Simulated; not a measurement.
## Single-point calculation of BiSb

- system: BiSb (P6₃mc, 4 atoms in the cell)
- method: DFT, PBE, plane waves, norm-conserving potentials, spin-orbit coupling

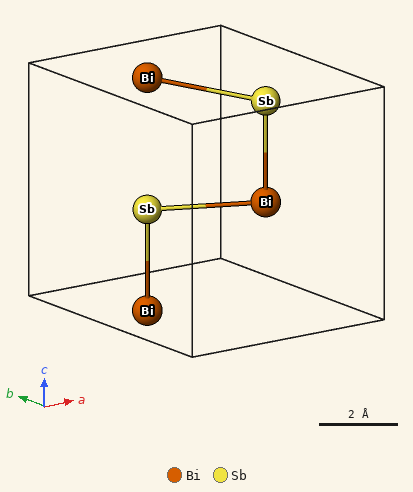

Fig. 1: The structure as given in the input (ball-and-stick view of the cell of the calculation, seen at an oblique angle). Near neighbours in the crystal (not all of them lie inside the picture): Bi has 4 Sb at 2.99 to 3.13 Å; Sb has 4 Bi at 2.99 to 3.13 Å.

## Input
```yaml
crystal:
  lattice:
    - [5.3591113348, 0.0, 0.0]
    - [-2.6795556674, 4.6411265576, 0.0]
    - [0.0, 0.0, 6.8805776567]
  atoms:
    - { symbol: Bi, position: [0.3333333333, 0.6666666667, -0.0291290583] }
    - { symbol: Bi, position: [0.6666666667, 0.3333333333, 0.4708709417] }
    - { symbol: Sb, position: [0.3333333333, 0.6666666667, 0.4051290583] }
    - { symbol: Sb, position: [0.6666666667, 0.3333333333, 0.9051290583] }
kpoints:
  mp_grid: { grid: [8, 8, 5] }
  band_path:
    path:
      - [0.0, 0.0, 0.0]
      - [0.5, 0.0, 0.0]
      - [0.3333333333, 0.3333333333, 0.0]
      - [0.0, 0.0, 0.0]
      - [0.0, 0.0, 0.5]
      - [0.5, 0.0, 0.5]
      - [0.3333333333, 0.3333333333, 0.5]
      - [0.0, 0.0, 0.5]
      - [0.5, 0.0, 0.5]
    npoints: 8
scf:
  occupations: { method: fermi_dirac, width: 0.05 }
  max_iter: 75
hamiltonian:
  xc: pbe
  pseudopotentials: { kind: nc }
output:
  forces: true
  stress: true
  eigenvalues: true
  populations: true
magnetization:
  spin_polarized: true
  spin_orbit: true
```

Machine: 1 CPU thread, shared host.

Launched with:
```bash
dft run input.yaml --threads 1 --pin off --max-ram 3072MiB --backend cpu --events-out ev --progress --plain --runs-dir out
```

## Output
```
Error: 2 input errors — fix all and re-run
  1. inconsistent input (magnetization.spin_orbit, magnetization.noncollinear): true requires noncollinear: true — spin–orbit coupling acts on 2-spinor wavefunctions; set both flags
  2. inconsistent input (magnetization.spin_orbit, hamiltonian.pseudopotentials.kind): true requires a fully-relativistic hamiltonian.pseudopotentials.kind (nc_fr or paw_fr), or kind: all_electron without datasets and paw, which then solves Dirac's equation on LAPW. paw_fr resolves this project's PAW files (source: dft) by j as it reads them
```

## Outcome

| quantity | value |
| --- | --- |
| outcome | refused by the program |
| space group (tolerance 0.01 Å) | P6₃mc (186) |

## Diagnosis

A setting was made wrong on purpose: spin-orbit coupling on scalar files (`magnetization` and `hamiltonian.pseudopotentials`). The program refused the input: “2 input errors — fix all and re-run 1. inconsistent input (magnetization.spin_orbit, magnetization.noncollinear): true requires noncollinear: true — spin–orbit coupling acts on 2-spinor wavefunctions; set both flags 2 …”

Time and hardware: the run behind this (4 atoms in its input) lasted 0.01 s of wall time on one thread (processor not recorded). The program was a development build.
